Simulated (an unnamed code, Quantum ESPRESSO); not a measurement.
# honeycomb BP, 1 layer: biaxial strain by an ASE script, part 2 of 2

Aim: band edges, gap and stiffness of honeycomb BP, 1 layer under biaxial strain.

Quantum ESPRESSO 7.5; plane-wave DFT, PBE, GBRV ultrasoft pseudopotentials; geometry by the unnamed code with PAW datasets.

So far: Starting point; Geometry from the unnamed code.

## 3. The script

Under ESM bc1 levels count from the vacuum, or from the mean of the two vacuum levels where the sheet has a dipole, so band edges at unlike strains can be compared.

Level of this step: plane-wave DFT, PBE, GBRV ultrasoft pseudopotentials (Quantum ESPRESSO 7.5).

run.py reads:

```python
import json
import numpy as np
from ase import Atoms
from ase.calculators.espresso import Espresso, EspressoProfile

profile = EspressoProfile(command='mpirun -n 2 pw.x -nk 2', pseudo_dir='../pseudo')
pseudopotentials = {'B': 'b_pbe_v1.4.uspp.F.UPF', 'P': 'p_pbe_v1.5.uspp.F.UPF'}
system = {'ecutwfc': 40, 'ecutrho': 200, 'occupations': 'smearing', 'smearing': 'fd', 'degauss': 0.002}


def calculator(name, kpts, **extra):
    data = dict(control=dict(tprnfor=True, verbosity='high', disk_io='none'),
                system=system | extra,
                electrons=dict(conv_thr=1e-09, mixing_beta=0.4, mixing_mode='plain',
                               electron_maxstep=100))
    return Espresso(profile=profile, directory=name, pseudopotentials=pseudopotentials, kpts=kpts, input_data=data)


def centre(atoms):
    z = atoms.positions[:, 2]
    atoms.positions[:, 2] -= (z.max() + z.min()) / 2  # ESM wants the slab about z = 0
    return atoms

sheet = Atoms(
    ['P', 'B'],
    scaled_positions=[
        [0.6666666667, 0.3333333333, 0.4999999850],
        [0.3333333333, 0.6666666667, 0.5000000150]],
    cell=[
        [3.213990837762, 0.000000000000, 0.000000000000],
        [-1.606995418881, 2.783397713032, 0.000000000000],
        [0.000000000000, 0.000000000000, 15.000000000000]],
    pbc=True)

rows = []
for strain in [-0.03, -0.015, 0.0, 0.015, 0.03]:
    atoms = sheet.copy()
    atoms.set_cell(sheet.cell.array * [[1 + strain], [1 + strain], [1]], scale_atoms=True)
    atoms = centre(atoms)
    atoms.calc = calculator(f's{strain:+.3f}', (12, 12, 1), assume_isolated='esm', esm_bc='bc1', nbnd=8)
    energy = atoms.get_potential_energy()
    levels = np.array([atoms.calc.get_eigenvalues(kpt=i) for i in range(len(atoms.calc.get_ibz_k_points()))])
    top, bottom = levels[:, 3].max(), levels[:, 4].min()
    direct = (levels[:, 4] - levels[:, 3]).min()
    rows.append([strain, energy, top, bottom, direct])
    print(f'strain {strain:+.3f}: E = {energy:.5f} eV, valence top {top:.3f}, conduction bottom {bottom:.3f}, '
          f'gap {bottom - top:.3f}, least direct gap {direct:.3f} eV')

x, energy, top, bottom, direct = np.array(rows).T
area = np.linalg.norm(np.cross(*sheet.cell[:2]))
stiffness = np.polyfit(x, energy, 2)[0] / area * 16.0218  # C11 + C12, heights clamped
print(f'valence and conduction edges move by {np.polyfit(x, top, 1)[0]:.2f} and {np.polyfit(x, bottom, 1)[0]:.2f} eV per unit biaxial strain')
print(f'C11 + C12 with clamped heights: {stiffness:.1f} N/m')
json.dump(dict(rows=rows, stiffness=stiffness), open('result.json', 'w'))
```

The run is started by

```sh
$ OMP_NUM_THREADS=1 python run.py
```

The log of the run:

```text
strain -0.030: E = -298.10612 eV, valence top -4.961, conduction bottom -4.164, gap 0.797, least direct gap 0.797 eV
strain -0.015: E = -298.18088 eV, valence top -5.047, conduction bottom -4.193, gap 0.854, least direct gap 0.854 eV
strain +0.000: E = -298.20342 eV, valence top -5.125, conduction bottom -4.221, gap 0.904, least direct gap 0.904 eV
strain +0.015: E = -298.17973 eV, valence top -5.196, conduction bottom -4.248, gap 0.947, least direct gap 0.947 eV
strain +0.030: E = -298.11513 eV, valence top -5.260, conduction bottom -4.276, gap 0.985, least direct gap 0.985 eV
valence and conduction edges move by -4.98 and -1.85 eV per unit biaxial strain
C11 + C12 with clamped heights: 184.7 N/m
```

The input that ASE wrote for the first run, and its log:

```
&CONTROL
   verbosity        = 'high'
   tprnfor          = .true.
   disk_io          = 'none'
   pseudo_dir       = '../pseudo'
/
&SYSTEM
   nbnd             = 8
   ecutwfc          = 40
   ecutrho          = 200
   occupations      = 'smearing'
   degauss          = 0.002
   smearing         = 'fd'
   assume_isolated  = 'esm'
   esm_bc           = 'bc1'
   ntyp             = 2
   nat              = 2
   ibrav            = 0
/
&ELECTRONS
   electron_maxstep = 100
   conv_thr         = 1e-09
   mixing_mode      = 'plain'
   mixing_beta      = 0.4
/
&IONS
/
&CELL
/
&FCP
/
&RISM
/
ATOMIC_SPECIES
P 30.973761998 p_pbe_v1.5.uspp.F.UPF
B 10.81 b_pbe_v1.4.uspp.F.UPF

K_POINTS automatic
12 12 1  0 0 0

CELL_PARAMETERS angstrom
3.11757111262914 0.00000000000000 0.00000000000000
-1.55878555631457 2.69989578164104 0.00000000000000
0.00000000000000 0.00000000000000 15.00000000000000

ATOMIC_POSITIONS angstrom
P 1.5587855565 0.8999652605 -0.0000002250  
B -0.0000000002 1.7999305212 0.0000002250
```

```text
Program PWSCF v.7.5 starts
[citation notice left out]

     Parallel version (MPI & OpenMP), running on       2 processor cores
     Number of MPI processes:                 2
     Threads/MPI process:                     1

     MPI processes distributed on     1 nodes
[... 1 line left out ...]

Warning: card &CELL ignored
Warning: card &FCP ignored
Warning: card &RISM ignored

     Current dimensions of program PWSCF are:
     Max number of different atomic species (ntypx) = 10
     Max number of k-points (npk) =  40000
     Max angular momentum in pseudopotentials (lmaxx) =  4
     Message from routine setup:
     using ibrav=0 with symmetry is DISCOURAGED, use correct ibrav instead

     K-points division:     npool     =       2
     Subspace diagonalization in iterative solution of the eigenvalue problem:
     a serial algorithm will be used

     G-vector sticks info
     --------------------
     sticks:   dense  smooth     PW     G-vecs:    dense   smooth      PW
     Sum         475     379    121                40633    29101    5079

     Using Slab Decomposition

     bravais-lattice index     =            0
     lattice parameter (alat)  =       5.8914  a.u.
     unit-cell volume          =     852.0228 (a.u.)^3
     number of atoms/cell      =            2
     number of atomic types    =            2
     number of electrons       =         8.00
     number of Kohn-Sham states=            8
     kinetic-energy cutoff     =      40.0000  Ry
     charge density cutoff     =     200.0000  Ry
     scf convergence threshold =      1.0E-09
     mixing beta               =       0.4000
     number of iterations used =            8  plain     mixing
     Exchange-correlation=  SLA  PW   PBX  PBC
                           (   1   4   3   4   0   0   0)

     Effective Screening Medium Method
     =================================
     Boundary Conditions: Vacuum-Slab-Vacuum
     total charge in unit cell        =   0.0000
     grid points for fit at edges     =        4

[... 10 lines left out ...]
     PseudoPot. # 1 for P  read from file:
     ../pseudo/p_pbe_v1.5.uspp.F.UPF
     Pseudo is Ultrasoft + core correction, Zval =  5.0
     Generated by new atomic code, or converted to UPF format
     Using radial grid of  903 points,  6 beta functions with:
                l(1) =   0
                l(2) =   0
                l(3) =   1
                l(4) =   1
                l(5) =   2
                l(6) =   2
     Q(r) pseudized with  8 coefficients,  rinner =    1.300   1.300   1.300
                                                       1.300   1.300

     PseudoPot. # 2 for B  read from file:
     ../pseudo/b_pbe_v1.4.uspp.F.UPF
     Pseudo is Ultrasoft + core correction, Zval =  3.0
     Generated by new atomic code, or converted to UPF format
     Using radial grid of  781 points,  4 beta functions with:
                l(1) =   0
[... 440 lines left out ...]
[... 1 line left out ...]
------------------
[... 1 line left out ...]

     negative rho (up, down):  1.142E-04 0.000E+00

[... 1 line left out ...]

     total energy              =     -21.91039750 Ry
     estimated scf accuracy    <       0.00000004 Ry

     iteration # 14     ecut=    40.00 Ry     beta= 0.40
[... 1 line left out ...]

[... 1 line left out ...]
------------------
[... 1 line left out ...]

     negative rho (up, down):  1.142E-04 0.000E+00

[... 1 line left out ...]

     End of self-consistent calculation

          k = 0.0000 0.0000 0.0000 (  3603 PWs)   bands (ev):

   -19.1489  -9.5125  -6.6003  -6.6003  -1.4128  -0.1439  -0.0683  -0.0683

     occupation numbers
     1.0000   1.0000   1.0000   1.0000   0.0000   0.0000   0.0000   0.0000

[... 72 lines left out ...]

     the Fermi energy is    -4.5627 ev

!    total energy              =     -21.91039751 Ry
     estimated scf accuracy    <          3.4E-10 Ry
     smearing contrib. (-TS)   =      -0.00000000 Ry
     internal energy E=F+TS    =     -21.91039751 Ry

     The total energy is F=E-TS. E is the sum of the following terms:
     one-electron contribution =      37.42451656 Ry
     hartree contribution      =     -18.20153123 Ry
     xc contribution           =      -8.96371342 Ry
     ewald contribution        =     -32.16966941 Ry

     convergence has been achieved in  14 iterations

     negative rho (up, down):  1.142E-04 0.000E+00

     Forces acting on atoms (cartesian axes, Ry/au):

     atom    1 type  1   force =     0.00000000    0.00000000    0.00000000
     atom    2 type  2   force =     0.00000000    0.00000000    0.00000000
     The non-local contrib.  to forces
     atom    1 type  1   force =     0.00000000    0.00000000    0.00000000
     atom    2 type  2   force =     0.00000000    0.00000000    0.00000000
     The ionic contribution  to forces
     atom    1 type  1   force =    -0.00000000    0.00000000   -0.00000289
     atom    2 type  2   force =     0.00000000   -0.00000000    0.00000289
     The local contribution  to forces
     atom    1 type  1   force =    -0.00000000    0.00000000    0.00000337
     atom    2 type  2   force =     0.00000000   -0.00000000   -0.00000347
     The core correction contribution to forces
     atom    1 type  1   force =     0.00000000   -0.00000000   -0.00000006
     atom    2 type  2   force =    -0.00000000    0.00000000   -0.00000002
     The Hubbard contrib.    to forces
     atom    1 type  1   force =     0.00000000    0.00000000    0.00000000
     atom    2 type  2   force =     0.00000000    0.00000000    0.00000000
     The SCF correction term to forces
     atom    1 type  1   force =    -0.00000000    0.00000000    0.00000000
     atom    2 type  2   force =     0.00000000   -0.00000000   -0.00000000

     Total force =     0.000000     Total SCF correction =     0.000000
     Message from routine punch:
     Nothing written, as per user request (disk_io='none')

[... 1 line left out ...]

[... 1 line left out ...]

[... 1 line left out ...]

[... 3 lines left out ...]

[... 1 line left out ...]

[... 2 lines left out ...]

[... 1 line left out ...]

[... 1 line left out ...]

=------------------------------------------------------------------------------=
   JOB DONE.
=------------------------------------------------------------------------------=
```

Numbers from this step:

| Quantity | Value |
| --- | --- |
| biaxial stiffness | 184.7 N/m |

Band edge from the vacuum level against biaxial strain:

| biaxial strain (%) | valence top (eV) | conduction bottom (eV) |
| --- | --- | --- |
| -3.00 | -4.96 | -4.16 |
| -1.50 | -5.05 | -4.19 |
| 0.00 | -5.12 | -4.22 |
| 1.50 | -5.20 | -4.25 |
| 3.00 | -5.26 | -4.28 |

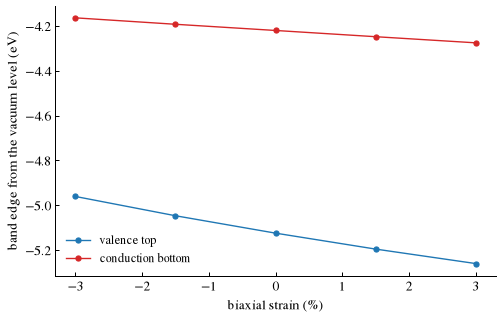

Band edge from the vacuum level, plotted against biaxial strain.

Gap against biaxial strain:

| biaxial strain (%) | on the mesh (eV) | least direct (eV) |
| --- | --- | --- |
| -3.00 | 0.797 | 0.797 |
| -1.50 | 0.854 | 0.854 |
| 0.00 | 0.904 | 0.904 |
| 1.50 | 0.947 | 0.947 |
| 3.00 | 0.985 | 0.985 |

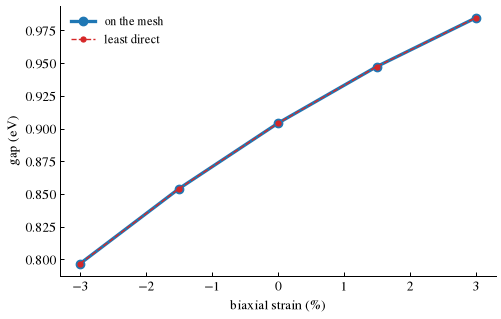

Gap against biaxial strain.

The energy over the lowest by biaxial strain:

| biaxial strain (%) | energy over the lowest (meV) |
| --- | --- |
| -3.00 | 97.3 |
| -1.50 | 22.5 |
| 0.00 | 0 |
| 1.50 | 23.7 |
| 3.00 | 88.3 |

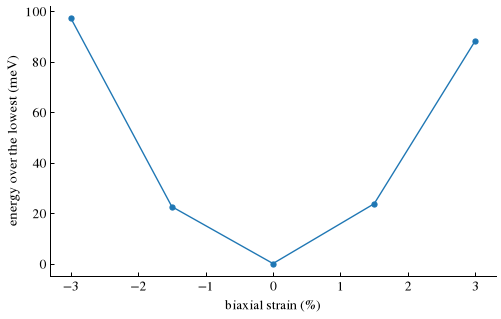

Energy over the lowest, plotted against biaxial strain.

## 4. The script: vdW-DF-cx, GBRV ultrasoft

Level of this step: plane-wave DFT, vdW-DF-cx, GBRV ultrasoft pseudopotentials made under PBE (Quantum ESPRESSO 7.5). input_dft overrides the functional of the files.

run.py is the input of step 3 with these lines changed:

```diff
@@ -7,3 +7,3 @@
 pseudopotentials = {'B': 'b_pbe_v1.4.uspp.F.UPF', 'P': 'p_pbe_v1.5.uspp.F.UPF'}
-system = {'ecutwfc': 40, 'ecutrho': 200, 'occupations': 'smearing', 'smearing': 'fd', 'degauss': 0.002}
+system = {'ecutwfc': 40, 'ecutrho': 200, 'input_dft': 'vdw-df-cx', 'occupations': 'smearing', 'smearing': 'fd', 'degauss': 0.002}
```

The run is started by

```sh
$ OMP_NUM_THREADS=1 python run.py
```

The log of the run:

```text
strain -0.030: E = -297.75246 eV, valence top -5.047, conduction bottom -4.241, gap 0.806, least direct gap 0.806 eV
strain -0.015: E = -297.82074 eV, valence top -5.131, conduction bottom -4.267, gap 0.864, least direct gap 0.864 eV
strain +0.000: E = -297.83705 eV, valence top -5.206, conduction bottom -4.293, gap 0.913, least direct gap 0.913 eV
strain +0.015: E = -297.80746 eV, valence top -5.275, conduction bottom -4.318, gap 0.957, least direct gap 0.957 eV
strain +0.030: E = -297.73735 eV, valence top -5.337, conduction bottom -4.343, gap 0.994, least direct gap 0.994 eV
valence and conduction edges move by -4.83 and -1.71 eV per unit biaxial strain
C11 + C12 with clamped heights: 183.5 N/m
```

Read from the output:

* biaxial stiffness: 183.5 N/m

Band edge from the vacuum level against biaxial strain:

| biaxial strain (%) | valence top (eV) | conduction bottom (eV) |
| --- | --- | --- |
| -3.00 | -5.05 | -4.24 |
| -1.50 | -5.13 | -4.27 |
| 0.00 | -5.21 | -4.29 |
| 1.50 | -5.28 | -4.32 |
| 3.00 | -5.34 | -4.34 |

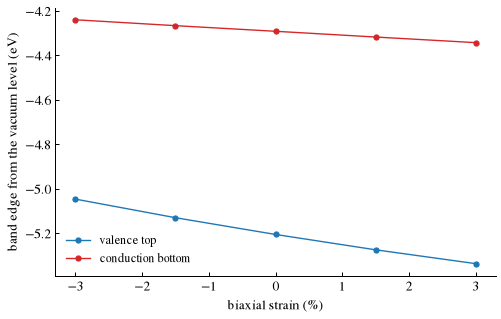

Band edge from the vacuum level, plotted against biaxial strain.

Table of gap by biaxial strain:

| biaxial strain (%) | on the mesh (eV) | least direct (eV) |
| --- | --- | --- |
| -3.00 | 0.806 | 0.806 |
| -1.50 | 0.864 | 0.864 |
| 0.00 | 0.913 | 0.913 |
| 1.50 | 0.957 | 0.957 |
| 3.00 | 0.994 | 0.994 |

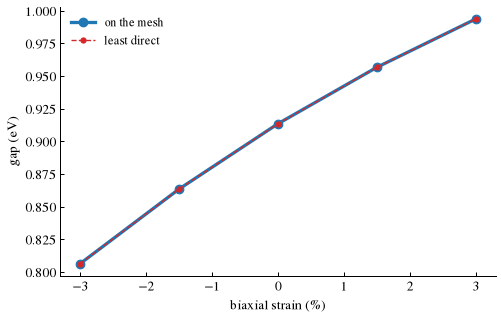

Gap against biaxial strain.

Table of energy over the lowest by biaxial strain:

| biaxial strain (%) | energy over the lowest (meV) |
| --- | --- |
| -3.00 | 84.6 |
| -1.50 | 16.3 |
| 0.00 | 0 |
| 1.50 | 29.6 |
| 3.00 | 99.7 |

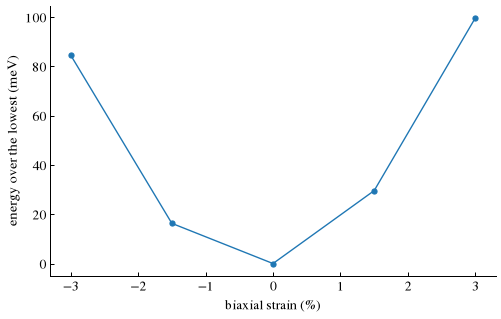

Energy over the lowest, plotted against biaxial strain.

## 5. By hand

Under equal strain ε in the plane, E = A (C11 + C12) ε². From the points at ±1.5 %: d²E/dε² = (22.54 + 23.69 − 2 × 0.00) meV / 0.015² = 205 eV, and 205/(2 × 8.946 Å²) × 16.02 = 184 N/m.

## 6. Results

| Item | Value |
| --- | --- |
| C11 + C12, heights clamped, PBE, GBRV ultrasoft | 185 N/m |
| gap on the mesh at zero strain, PBE, GBRV ultrasoft | 0.90 eV |
| valence top below the vacuum at zero strain, PBE, GBRV ultrasoft | 5.12 eV |
| shift of the valence top per unit biaxial strain, PBE, GBRV ultrasoft | -5.0 eV |
| shift of the conduction bottom per unit biaxial strain, PBE, GBRV ultrasoft | -1.9 eV |
| C11 + C12, heights clamped, vdW-DF-cx, GBRV ultrasoft (made under PBE) | 183 N/m |
| gap on the mesh at zero strain, vdW-DF-cx, GBRV ultrasoft (made under PBE) | 0.91 eV |
| valence top below the vacuum at zero strain, vdW-DF-cx, GBRV ultrasoft (made under PBE) | 5.21 eV |
| shift of the valence top per unit biaxial strain, vdW-DF-cx, GBRV ultrasoft (made under PBE) | -4.8 eV |
| shift of the conduction bottom per unit biaxial strain, vdW-DF-cx, GBRV ultrasoft (made under PBE) | -1.7 eV |

**Reading.** The sheet's biaxial stiffness comes to 185 N/m and its gap at zero strain to 0.90 eV (PBE, GBRV ultrasoft). From −3 % to +3 % the gap on the mesh goes from 0.80 to 0.98 eV; it is direct at every strain. Semilocal gaps are too small.

[Logs are printed without paths, hosts, clocks, repeated set-up lines and the standing remarks that a program may print on its own settings, such as how far it seeks lower states.]

[Hosts, paths, dates, database ids (printed as entryN), source tags and the programs' standing remarks are cut or masked in the printed files.]

[Maps of the electrostatic potential energy from the unnamed code leave out the sawtooth potential of an applied field or a dipole correction, so their vacuum need not be flat; planar profiles and work functions include it.]
